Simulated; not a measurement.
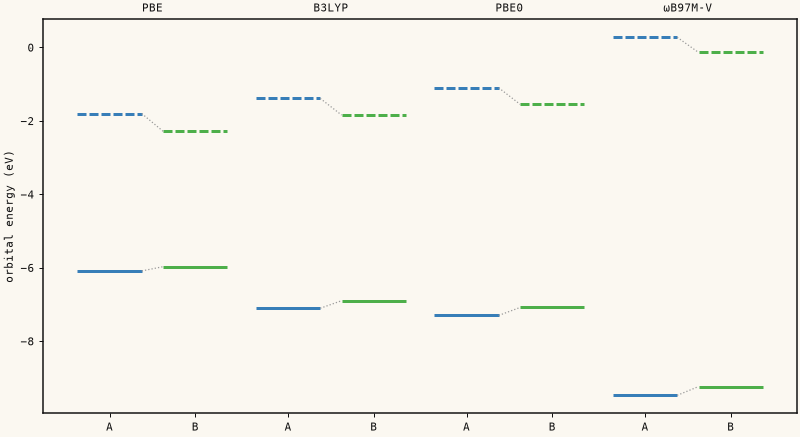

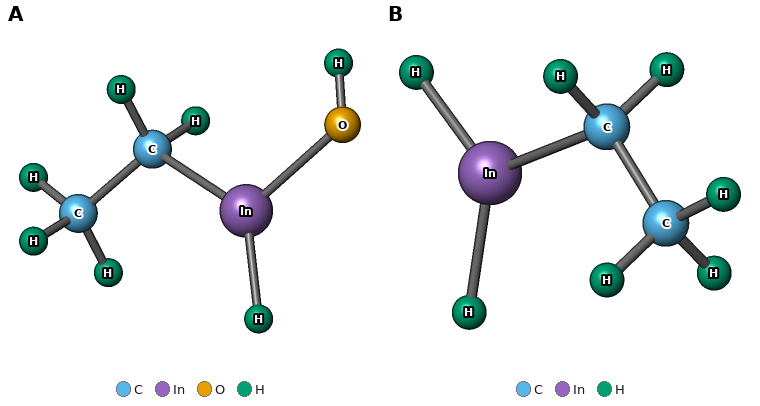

One change: A, C₂H₇InO (SMILES C[CH2][InH][OH]), becomes B, C₂H₇In (SMILES C[CH2][InH2]). OH on In is replaced by H. HOMO (solid) and LUMO (dashed) computed in def2-TZVPP at PBE0-D4/def2-TZVP geometries, both minima by their frequencies, gas phase. Empty levels above zero depend strongly on the basis.

**What does the change do to HOMO and LUMO?**

PBE: the HOMO rises by 0.12 eV, the LUMO falls by 0.48 eV, and the separation goes from 4.29 to 3.69 eV. B3LYP: the HOMO rises by 0.21 eV, the LUMO falls by 0.45 eV, and the separation goes from 5.72 to 5.06 eV. PBE0: the HOMO rises by 0.22 eV, the LUMO falls by 0.45 eV, and the separation goes from 6.20 to 5.53 eV. ωB97M-V: the HOMO rises by 0.24 eV, the LUMO falls by 0.41 eV, and the separation goes from 9.75 to 9.10 eV.

**Do the functionals agree on the effect?**

They agree on the direction for both levels; the HOMO shift lies between 0.12 and 0.24 eV and the LUMO shift between −0.48 and −0.41 eV, while the separations themselves differ by up to 5.5 eV between functionals.

Known limits of this run: core potentials past krypton; spin-orbit coupling is left out, and with In it can shift these values; one conformer of each flexible molecule.
